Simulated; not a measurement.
# Dielectric response of CaO (110) films, part 3 of 7

Wanted: ε of rocksalt CaO (110) by finite fields on slabs, and the band edges against the vacuum where run.

Plane-wave DFT, PBEsol, built-in PAW.

So far, gap on the k-mesh (eV): step 2 (relaxation, 10 atoms, units 5) 2.15; step 4 (applied field, field 0.05 V/Å) 2.11; step 5 (applied field, field -0.05 V/Å) 2.11; step 7 (field 0.05 V/Å, other threshold, other force threshold) 2.14; step 8 (field -0.05 V/Å, other threshold, other force threshold) 2.14.

## (9) Response with the atoms relaxed, 10 atoms, units 5

This step: plane-wave DFT, PBEsol, built-in PAW; response to a field along the normal, atoms relaxed.

The two relaxed runs give the static response.

This step gave:

```yaml
equivalent_conductor_thickness_p_eps_0ae: 9.178 Å
```

Local field over the applied field, running mean. From the potentials at -0.05 and 0.05 V/Å; running mean over 1.701 Å, taken twice. Table of local field over applied field by z:

```
z (Å)  local field over applied field
    5                           0.992
    6                           0.962
    7                           0.830
    8                           0.394
    9                         -0.0579
   10                          0.0320
   11                           0.182
   12                         -0.0192
   13                          0.0160
   14                           0.179
   15                         -0.0322
   16                         -0.0118
   17                           0.500
   18                           0.877
   19                           0.972
   20                           0.995
```

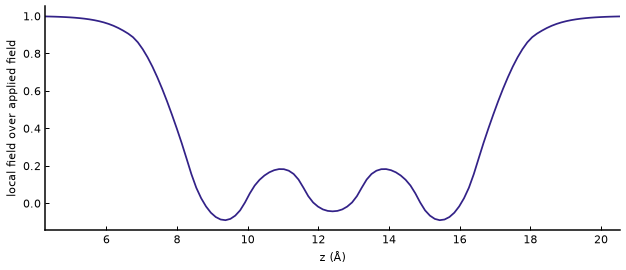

Local field over applied field, plotted against z.

The induced dipole is that of a conductor 9.18 Å thick.

## (10) Relaxation, 12 atoms, units 6

This step: plane-wave DFT, PBEsol, built-in PAW.

System of this step: CaO (110), 6 units. The cell holds 12 atoms: 6 Ca and 6 O. Cell: a = 3.401 Å, b = 4.810 Å, c = 26.503 Å, α = 90.0°, β = 90.0°, γ = 90.0°. It derives from CaO (rocksalt CaO). Vacuum lies along c.

The next thickness, treated alike, so that differences show the interior and the faces cancel.

input.yaml reads:

```yaml
crystal:
  lattice:
    - [3.40118362, 0.0, 0.0]
    - [0.0, 4.81, 0.0]
    - [0.0, 0.0, 26.5029590438]
  atoms:
    - { symbol: Ca, position: [0.5, 0.5, 0.3395847228] }
    - { symbol: O, position: [0.5, 0.0, 0.3395847228] }
    - { symbol: Ca, position: [0.0, 0.0, 0.4037508337] }
    - { symbol: O, position: [0.0, 0.5, 0.4037508337] }
    - { symbol: Ca, position: [0.5, 0.5, 0.4679169446] }
    - { symbol: O, position: [0.5, 0.0, 0.4679169446] }
    - { symbol: Ca, position: [0.0, 0.0, 0.5320830554] }
    - { symbol: O, position: [0.0, 0.5, 0.5320830554] }
    - { symbol: Ca, position: [0.5, 0.5, 0.5962491663] }
    - { symbol: O, position: [0.5, 0.0, 0.5962491663] }
    - { symbol: Ca, position: [0.0, 0.0, 0.6604152772] }
    - { symbol: O, position: [0.0, 0.5, 0.6604152772] }
kpoints:
  mp_grid: { grid: [8, 6, 1] }
hamiltonian:
  xc: pbesol
scf:
  occupations: { method: fixed }
  convergence: { dr2_threshold: 1.0e-09 }
efield:
  axis: 3
  dipole_correction: true
  ramp_position: 0.97
  ramp_width: 0.06
relax:
  f_tol: 0.003
  max_steps: 100
output:
  write_potential: true
  write_density: true
  volumetric_format: npy
```

Command:

```console
$ dft run input.yaml --threads 4 --pin off --max-ram 16384MiB --backend cpu --events-out ev --progress --plain --runs-dir out
```

Numbers of over 12 decimals in the logs are rounded to 6 here.

Log:

```text
[...]
Crystal: 12 atoms, lattice volume = 433.580 Å³
Basis set: ecut = 420 eV, 8447 PW (Γ), exchange–correlation on 48×72×360 points (8 copies of the dense FFT grid, shifted against one another)
Bands: 60, of which v1, the nominal top of the filled ones, is band 48 counted from 1 (47 counted from 0)
Symmetry: 4 space group operations
k-points: 20 of 48
[...]
- { symbol: Ca, position: [0.5, 0.5, 0.469637] }
    - { symbol: O, position: [0.5, 0.0, 0.470844] }
    - { symbol: Ca, position: [0.0, 0.0, 0.530363] }
    - { symbol: O, position: [0.0, 0.5, 0.529156] }
    - { symbol: Ca, position: [0.5, 0.5, 0.597720] }
    - { symbol: O, position: [0.5, 0.0, 0.598853] }
    - { symbol: Ca, position: [0.0, 0.0, 0.654056] }
    - { symbol: O, position: [0.0, 0.5, 0.652502] }
[key lines of the parts left out:]
SCF converged after 8 iterations
Free energy (F): -14145.411065 eV
Fermi energy:    0.794410 eV
Dipole field:    D = -0.000000 V/Å  (p = -0.000000 e·Å, saw-weighted, corrected)
Work function:   Φ+ = 3.7151 eV   Φ− = 3.7150 eV
```

It took 75 s on 4 threads of Arm Neoverse V1, shared host; peak memory 1 GiB; 4.9 min of CPU time.

The steps of the relaxation:

```
step  energy less that of the first step (eV)  largest force component (eV/Å)
   1                                   0.0000                          0.9446
   2                                  -0.4142                          0.5365
   3                                  -0.4697                          0.3038
   4                                  -0.4930                          0.0475
   5                                  -0.4935                          0.0167
   6                                  -0.4936                          0.0017
```

Forces are held to the 4 operations that the run works with; a distortion that breaks them can't arise in this run.

The atoms that moved most (Å):

```
atom     dx     dy      dz  length
  O2  0.000  0.000   0.210   0.210
 O12  0.000  0.000  -0.210   0.210
Ca11  0.000  0.000  -0.169   0.169
 Ca1  0.000  0.000   0.169   0.169
  O8  0.000  0.000  -0.078   0.078
  O6  0.000  0.000   0.078   0.078
  O4  0.000  0.000  -0.069   0.069
 O10  0.000  0.000   0.069   0.069
```

The relaxation took 6 steps and lowered the energy by 0.49 eV; the largest force on the free atoms ends at 0.0017 eV/Å.

The gap is 2.40 eV, with the valence edge 3.72 eV and the conduction edge 1.32 eV under the upper vacuum level.

## (11) The relaxed film, single point, 12 atoms, units 6

The next thickness, treated alike, so that differences show the interior and the faces cancel.

input.yaml, the sections that differ from step 10:

```yaml
crystal:
  lattice:
    - [3.40118362, 0.0, 0.0]
    - [0.0, 4.81, 0.0]
    - [0.0, 0.0, 26.5029590438]
  atoms:
    - { symbol: Ca, position: [0.5, 0.5, 0.3459444622] }
    - { symbol: O, position: [0.5, 0.0, 0.3474976837] }
    - { symbol: Ca, position: [0.0, 0.0, 0.4022801843] }
    - { symbol: O, position: [0.0, 0.5, 0.4011469908] }
    - { symbol: Ca, position: [0.5, 0.5, 0.4696366923] }
    - { symbol: O, position: [0.5, 0.0, 0.470844019] }
    - { symbol: Ca, position: [0.0, 0.0, 0.530363308] }
    - { symbol: O, position: [0.0, 0.5, 0.5291559806] }
    - { symbol: Ca, position: [0.5, 0.5, 0.597719816] }
    - { symbol: O, position: [0.5, 0.0, 0.598853009] }
    - { symbol: Ca, position: [0.0, 0.0, 0.6540555377] }
    - { symbol: O, position: [0.0, 0.5, 0.6525023164] }
output:
  eigenvalues: true
  write_potential: true
  write_density: true
  volumetric_format: npy
  elf: true
# kpoints, hamiltonian, scf, efield: as in step 10
# relax: removed
```

Log:

```text
[...]
Crystal: 12 atoms, lattice volume = 433.580 Å³
Basis set: ecut = 420 eV, 8447 PW (Γ)
Bands: 60, of which v1, the nominal top of the filled ones, is band 48 counted from 1 (47 counted from 0)
Symmetry: 4 space group operations
k-points: 20 of 48
[...]
k-point 0: bands = [... 44 lower, 0.4193, 0.4539, 0.7476, 0.7944, 3.1924, 3.2641, 4.4578, 4.5122, ... 8 higher]
  k-point 1: bands = [... 44 lower, 0.2070, 0.2599, 0.7154, 0.7546, 3.3565, 3.4116, 4.5374, 4.6957, ... 8 higher]
  k-point 2: bands = [... 44 lower, 0.1694, 0.2087, 0.6559, 0.6772, 3.7238, 3.7623, 4.7663, 5.1449, ... 8 higher]
  k-point 19: bands = [... 44 lower, -0.0259, -0.0259, 0.3967, 0.3967, 5.0287, 5.0287, 6.4303, 6.4303, ... 8 higher]
[key lines of the parts left out:]
SCF converged after 10 iterations
Free energy (F): -14145.411125 eV
Fermi energy:    0.794389 eV
Dipole field:    D = 0.000000 V/Å  (p = 0.000000 e·Å, saw-weighted, corrected)
Work function:   Φ+ = 3.7151 eV   Φ− = 3.7151 eV
```

Elapsed: 20 s, on 4 threads; peak memory 1.1 GiB; 79 s of CPU time.

The gap is 2.40 eV, with the valence edge 3.72 eV and the conduction edge 1.32 eV under the upper vacuum level.

## (12) Atoms held, 12 atoms, units 6, field 0.05 V/Å

input.yaml, as its differences from that of step 11:

```diff
@@ -24,3 +24,3 @@
   occupations: { method: fixed }
-  convergence: { dr2_threshold: 1.0e-09 }
+  convergence: { dr2_threshold: 1.0e-10 }
 efield:
@@ -30,4 +30,4 @@
   ramp_width: 0.06
+  amplitude: 0.05
 output:
-  eigenvalues: true
   write_potential: true
@@ -35,2 +35 @@
   volumetric_format: npy
-  elf: true
```

Log:

```text
[...]
Crystal: 12 atoms, lattice volume = 433.580 Å³
Basis set: ecut = 420 eV, 8447 PW (Γ)
Bands: 60, of which v1, the nominal top of the filled ones, is band 48 counted from 1 (47 counted from 0)
Symmetry: 4 space group operations
k-points: 20 of 48
[...]
k-point 0: bands = [... 44 lower, 0.3879, 0.4856, 0.7180, 0.8236, 3.1148, 3.3377, 4.4165, 4.4568, ... 8 higher]
  k-point 1: bands = [... 44 lower, 0.2004, 0.2794, 0.6835, 0.7862, 3.2725, 3.4918, 4.5347, 4.5995, ... 8 higher]
  k-point 2: bands = [... 44 lower, 0.1430, 0.2357, 0.6177, 0.7151, 3.6377, 3.8455, 4.7627, 5.0719, ... 8 higher]
  k-point 19: bands = [... 44 lower, -0.0735, 0.0215, 0.3430, 0.4498, 4.9603, 5.0964, 6.3869, 6.4062, ... 8 higher]
[key lines of the parts left out:]
SCF converged after 15 iterations
Free energy (F): -14145.412086 eV
Fermi energy:    0.823643 eV
Dipole field:    D = 0.016045 V/Å  (p = 0.038445 e·Å, saw-weighted, corrected)
```

Elapsed: 25 s, on 4 threads; peak memory 1.1 GiB.

The dipole is 0.0384 e·Å, and the gap on the mesh 2.291 eV.

## (13) Single point, 12 atoms, units 6, field -0.05 V/Å

input.yaml, as its differences from that of step 12:

```diff
@@ -30,3 +30,3 @@
   ramp_width: 0.06
-  amplitude: 0.05
+  amplitude: -0.05
 output:
```

Log:

```text
[...]
Crystal: 12 atoms, lattice volume = 433.580 Å³
Basis set: ecut = 420 eV, 8447 PW (Γ)
Bands: 60, of which v1, the nominal top of the filled ones, is band 48 counted from 1 (47 counted from 0)
Symmetry: 4 space group operations
k-points: 20 of 48
[...]
k-point 0: bands = [... 44 lower, 0.3879, 0.4856, 0.7180, 0.8236, 3.1148, 3.3377, 4.4165, 4.4568, ... 8 higher]
  k-point 1: bands = [... 44 lower, 0.2004, 0.2794, 0.6835, 0.7862, 3.2725, 3.4918, 4.5347, 4.5995, ... 8 higher]
  k-point 2: bands = [... 44 lower, 0.1430, 0.2357, 0.6177, 0.7151, 3.6377, 3.8455, 4.7627, 5.0719, ... 8 higher]
  k-point 19: bands = [... 44 lower, -0.0735, 0.0215, 0.3430, 0.4498, 4.9603, 5.0964, 6.3869, 6.4062, ... 8 higher]
[key lines of the parts left out:]
SCF converged after 15 iterations
Free energy (F): -14145.412086 eV
Fermi energy:    0.823643 eV
Dipole field:    D = -0.016045 V/Å  (p = -0.038445 e·Å, saw-weighted, corrected)
```

It took 25 s on 4 threads; peak memory 1.1 GiB.

The dipole is -0.0384 e·Å, and the gap on the mesh 2.291 eV.

## (14) Response with the atoms held, 12 atoms, units 6

This step: plane-wave DFT, PBEsol, built-in PAW; response to a field along the normal, atoms held.

Local field over the applied field, running mean. From the potentials at -0.05 and 0.05 V/Å; running mean over 1.701 Å, taken twice. Table of local field over applied field by z:

```
z (Å)  local field over applied field
    6                           0.960
    8                           0.547
   10                           0.186
   12                           0.280
   14                           0.257
   16                           0.221
   18                           0.384
   20                           0.915
   22                           0.997
```

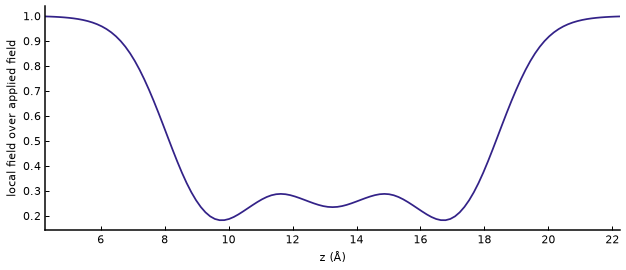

Local field over applied field, plotted against z.

The induced dipole is that of a conductor 8.50 Å thick.

## (15) Relaxation, 16 atoms, units 8

This step: plane-wave DFT, PBEsol, built-in PAW.

System of this step: CaO (110), 8 units. The cell holds 16 atoms: 8 Ca and 8 O. Its edges and angles: a = 3.401 Å, b = 4.810 Å, c = 29.904 Å, α = 90.0°, β = 90.0°, γ = 90.0°. It derives from CaO (rocksalt CaO). Vacuum lies along c.

The next thickness, treated alike, so that differences show the interior and the faces cancel.

input.yaml reads:

```yaml
crystal:
  lattice:
    - [3.40118362, 0.0, 0.0]
    - [0.0, 4.81, 0.0]
    - [0.0, 0.0, 29.9041426613]
  atoms:
    - { symbol: Ca, position: [0.5, 0.5, 0.3009616461] }
    - { symbol: O, position: [0.5, 0.0, 0.3009616461] }
    - { symbol: Ca, position: [0.0, 0.0, 0.3578297472] }
    - { symbol: O, position: [0.0, 0.5, 0.3578297472] }
    - { symbol: Ca, position: [0.5, 0.5, 0.4146978483] }
    - { symbol: O, position: [0.5, 0.0, 0.4146978483] }
    - { symbol: Ca, position: [0.0, 0.0, 0.4715659494] }
    - { symbol: O, position: [0.0, 0.5, 0.4715659494] }
    - { symbol: Ca, position: [0.5, 0.5, 0.5284340506] }
    - { symbol: O, position: [0.5, 0.0, 0.5284340506] }
    - { symbol: Ca, position: [0.0, 0.0, 0.5853021517] }
    - { symbol: O, position: [0.0, 0.5, 0.5853021517] }
    - { symbol: Ca, position: [0.5, 0.5, 0.6421702528] }
    - { symbol: O, position: [0.5, 0.0, 0.6421702528] }
    - { symbol: Ca, position: [0.0, 0.0, 0.6990383539] }
    - { symbol: O, position: [0.0, 0.5, 0.6990383539] }
kpoints:
  mp_grid: { grid: [8, 6, 1] }
hamiltonian:
  xc: pbesol
scf:
  occupations: { method: fixed }
  convergence: { dr2_threshold: 1.0e-09 }
efield:
  axis: 3
  dipole_correction: true
  ramp_position: 0.97
  ramp_width: 0.06
relax:
  f_tol: 0.003
  max_steps: 100
output:
  write_potential: true
  write_density: true
  volumetric_format: npy
```

Log:

```text
[...]
Crystal: 16 atoms, lattice volume = 489.223 Å³
Basis set: ecut = 420 eV, 9529 PW (Γ), exchange–correlation on 48×72×400 points (8 copies of the dense FFT grid, shifted against one another)
Bands: 80, of which v1, the nominal top of the filled ones, is band 64 counted from 1 (63 counted from 0)
Symmetry: 4 space group operations
k-points: 20 of 48
[...]
- { symbol: Ca, position: [0.5, 0.5, 0.528537] }
    - { symbol: O, position: [0.5, 0.0, 0.529223] }
    - { symbol: Ca, position: [0.0, 0.0, 0.583274] }
    - { symbol: O, position: [0.0, 0.5, 0.582476] }
    - { symbol: Ca, position: [0.5, 0.5, 0.642580] }
    - { symbol: O, position: [0.5, 0.0, 0.643410] }
    - { symbol: Ca, position: [0.0, 0.0, 0.692608] }
    - { symbol: O, position: [0.0, 0.5, 0.691363] }
[key lines of the parts left out:]
SCF converged after 7 iterations
Free energy (F): -18861.586835 eV
Fermi energy:    1.628955 eV
Dipole field:    D = -0.000000 V/Å  (p = -0.000000 e·Å, saw-weighted, corrected)
Work function:   Φ+ = 3.7137 eV   Φ− = 3.7137 eV
```

It took 2.4 min on 4 threads; peak memory 1.3 GiB.

Relaxation path:

```
step  energy less that of the first step (eV)  largest force component (eV/Å)
   1                                   0.0000                          0.9366
   2                                  -0.4046                          0.4430
   3                                  -0.4484                          0.2992
   4                                  -0.4736                          0.0839
   5                                  -0.4750                          0.0475
   6                                  -0.4755                          0.0031
   7                                  -0.4755                          0.0003
```

Forces are held to the 4 operations that the run works with; a distortion that breaks them can't arise in this run.

The atoms that moved most (Å):

```
atom     dx     dy      dz  length
  O2  0.000  0.000   0.230   0.230
 O16  0.000  0.000  -0.230   0.230
 Ca1  0.000  0.000   0.192   0.192
Ca15  0.000  0.000  -0.192   0.192
 O12  0.000  0.000  -0.085   0.085
  O6  0.000  0.000   0.085   0.085
Ca11  0.000  0.000  -0.061   0.061
 Ca5  0.000  0.000   0.061   0.061
```

Final coordinates:

```cif
data_structure
_symmetry_space_group_name_H-M 'P 1'
_symmetry_Int_Tables_number 1
_cell_length_a 3.4012
_cell_length_b 4.8100
_cell_length_c 29.9041
_cell_angle_alpha 90.000
_cell_angle_beta 90.000
_cell_angle_gamma 90.000
_cell_volume 489.22
loop_
_atom_site_label
_atom_site_type_symbol
_atom_site_fract_x
_atom_site_fract_y
_atom_site_fract_z
_atom_site_occupancy
Ca1 Ca 0.50000 0.50000 0.30739 1
O2 O 0.50000 0.00000 0.30864 1
Ca3 Ca 0.00000 0.00000 0.35742 1
O4 O 0.00000 0.50000 0.35659 1
Ca5 Ca 0.50000 0.50000 0.41673 1
O6 O 0.50000 0.00000 0.41752 1
Ca7 Ca 0.00000 0.00000 0.47146 1
O8 O 0.00000 0.50000 0.47078 1
Ca9 Ca 0.50000 0.50000 0.52854 1
O10 O 0.50000 0.00000 0.52922 1
Ca11 Ca 0.00000 0.00000 0.58327 1
O12 O 0.00000 0.50000 0.58248 1
Ca13 Ca 0.50000 0.50000 0.64258 1
O14 O 0.50000 0.00000 0.64341 1
Ca15 Ca 0.00000 0.00000 0.69261 1
O16 O 0.00000 0.50000 0.69136 1
```

The relaxation took 7 steps and lowered the energy by 0.48 eV; the largest force on the free atoms ends at 2.7e-4 eV/Å.

The gap is 2.41 eV, with the valence edge 3.71 eV and the conduction edge 1.30 eV under the upper vacuum level.

## (16) Single point on the relaxed film, 16 atoms, units 8

The next thickness, treated alike, so that differences show the interior and the faces cancel.

input.yaml reads:

```yaml
crystal:
  lattice:
    - [3.40118362, 0.0, 0.0]
    - [0.0, 4.81, 0.0]
    - [0.0, 0.0, 29.9041426613]
  atoms:
    - { symbol: Ca, position: [0.5, 0.5, 0.3073924322] }
    - { symbol: O, position: [0.5, 0.0, 0.3086365427] }
    - { symbol: Ca, position: [0.0, 0.0, 0.3574195852] }
    - { symbol: O, position: [0.0, 0.5, 0.3565899947] }
    - { symbol: Ca, position: [0.5, 0.5, 0.4167262659] }
    - { symbol: O, position: [0.5, 0.0, 0.4175239744] }
    - { symbol: Ca, position: [0.0, 0.0, 0.4714628988] }
    - { symbol: O, position: [0.0, 0.5, 0.470777025] }
    - { symbol: Ca, position: [0.5, 0.5, 0.5285371002] }
    - { symbol: O, position: [0.5, 0.0, 0.5292229743] }
    - { symbol: Ca, position: [0.0, 0.0, 0.5832737338] }
    - { symbol: O, position: [0.0, 0.5, 0.5824760251] }
    - { symbol: Ca, position: [0.5, 0.5, 0.6425804149] }
    - { symbol: O, position: [0.5, 0.0, 0.6434100065] }
    - { symbol: Ca, position: [0.0, 0.0, 0.6926075682] }
    - { symbol: O, position: [0.0, 0.5, 0.6913634581] }
kpoints:
  mp_grid: { grid: [8, 6, 1] }
hamiltonian:
  xc: pbesol
scf:
  occupations: { method: fixed }
  convergence: { dr2_threshold: 1.0e-09 }
efield:
  axis: 3
  dipole_correction: true
  ramp_position: 0.97
  ramp_width: 0.06
output:
  eigenvalues: true
  write_potential: true
  write_density: true
  volumetric_format: npy
```

Log:

```text
[...]
Crystal: 16 atoms, lattice volume = 489.223 Å³
Basis set: ecut = 420 eV, 9529 PW (Γ)
Bands: 80, of which v1, the nominal top of the filled ones, is band 64 counted from 1 (63 counted from 0)
Symmetry: 4 space group operations
k-points: 20 of 48
[...]
k-point 0: bands = [... 60 lower, 1.2480, 1.2581, 1.6094, 1.6288, 4.0372, 4.0616, 5.0129, 5.3265, ... 12 higher]
  k-point 1: bands = [... 60 lower, 1.1196, 1.1263, 1.5745, 1.5906, 4.1948, 4.2122, 5.1085, 5.5005, ... 12 higher]
  k-point 2: bands = [... 60 lower, 1.0790, 1.0865, 1.5086, 1.5172, 4.5506, 4.5625, 5.3780, 5.7627, ... 12 higher]
  k-point 19: bands = [... 60 lower, 0.7912, 0.7912, 1.2198, 1.2198, 5.8307, 5.8307, 7.2056, 7.2056, ... 12 higher]
[key lines of the parts left out:]
SCF converged after 11 iterations
Free energy (F): -18861.587001 eV
Fermi energy:    1.628837 eV
Dipole field:    D = 0.000000 V/Å  (p = 0.000000 e·Å, saw-weighted, corrected)
Work function:   Φ+ = 3.7140 eV   Φ− = 3.7140 eV
```

The job ended after 35 s (4 threads; peak memory 1.5 GiB; 2.3 min of CPU time).

The gap is 2.41 eV, with the valence edge 3.71 eV and the conduction edge 1.31 eV under the upper vacuum level.

## (17) Atoms held, 16 atoms, units 8, field 0.05 V/Å

input.yaml, as its differences from that of step 16:

```diff
@@ -28,3 +28,3 @@
   occupations: { method: fixed }
-  convergence: { dr2_threshold: 1.0e-09 }
+  convergence: { dr2_threshold: 1.0e-10 }
 efield:
@@ -34,4 +34,4 @@
   ramp_width: 0.06
+  amplitude: 0.05
 output:
-  eigenvalues: true
   write_potential: true
```

Log:

```text
[...]
Crystal: 16 atoms, lattice volume = 489.223 Å³
Basis set: ecut = 420 eV, 9529 PW (Γ)
Bands: 80, of which v1, the nominal top of the filled ones, is band 64 counted from 1 (63 counted from 0)
Symmetry: 4 space group operations
k-points: 20 of 48
[...]
k-point 0: bands = [... 60 lower, 1.1866, 1.3202, 1.5503, 1.6878, 3.9200, 4.1748, 5.0098, 5.2217, ... 12 higher]
  k-point 1: bands = [... 60 lower, 1.0706, 1.1806, 1.5138, 1.6512, 4.0740, 4.3293, 5.1051, 5.3999, ... 12 higher]
  k-point 2: bands = [... 60 lower, 1.0249, 1.1420, 1.4442, 1.5813, 4.4319, 4.6785, 5.3726, 5.7546, ... 12 higher]
  k-point 19: bands = [... 60 lower, 0.7216, 0.8606, 1.1444, 1.2946, 5.7408, 5.9200, 7.1436, 7.1848, ... 12 higher]
[key lines of the parts left out:]
SCF converged after 15 iterations
Free energy (F): -18861.588244 eV
Fermi energy:    1.687846 eV
Dipole field:    D = 0.018402 V/Å  (p = 0.049752 e·Å, saw-weighted, corrected)
```

The job ended after 42 s (4 threads; peak memory 1.5 GiB; 2.7 min of CPU time).

The dipole is 0.0498 e·Å, and the gap on the mesh 2.232 eV.

(Continued in part 4 of 7.)

[Logs are printed without paths, hosts, clocks, repeated set-up lines and the standing remarks that a program may print on its own settings, such as how far it seeks lower states.]

[Hosts, paths, dates, database ids (printed as entryN), source tags and the programs' standing remarks are cut or masked in the printed files.]

[Maps of the electrostatic potential energy from the program leave out the sawtooth potential of an applied field or a dipole correction, so their vacuum need not be flat; planar profiles and work functions include it.]
